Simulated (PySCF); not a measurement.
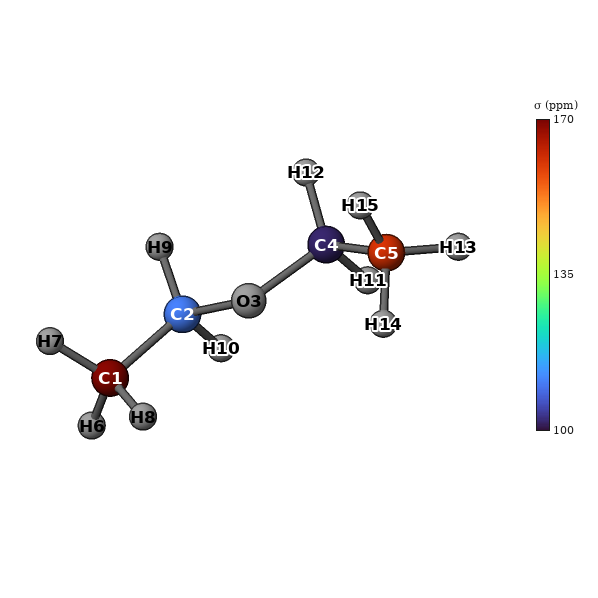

Atoms are coloured by their isotropic NMR shieldings (C only, the others grey). Geometry: a frame of a GFN2-xTB molecular-dynamics simulation, not a minimum. Method: GIAO PBE0/pcSseg-1 NMR shielding, non-relativistic, gas phase (PySCF 2.14.0).

Which C atom is the most shielded (lowest chemical shift)?

C1 (168.9 ppm).

Which C atom is the least shielded (highest chemical shift)?

C4 (102.1 ppm).

How wide is the range of C shifts?

66.8 ppm.

List the isotropic NMR shieldings of the C atoms.

```json
{"atom": "C1", "σ (ppm)": "168.9"}
{"atom": "C2", "σ (ppm)": "110.8"}
{"atom": "C4", "σ (ppm)": "102.1"}
{"atom": "C5", "σ (ppm)": "160.9"}
```

The PBE0/pcSseg-1 NMR shielding run behind this (15 atoms in its input) took 27 s (wall time) on one thread (processor not recorded).
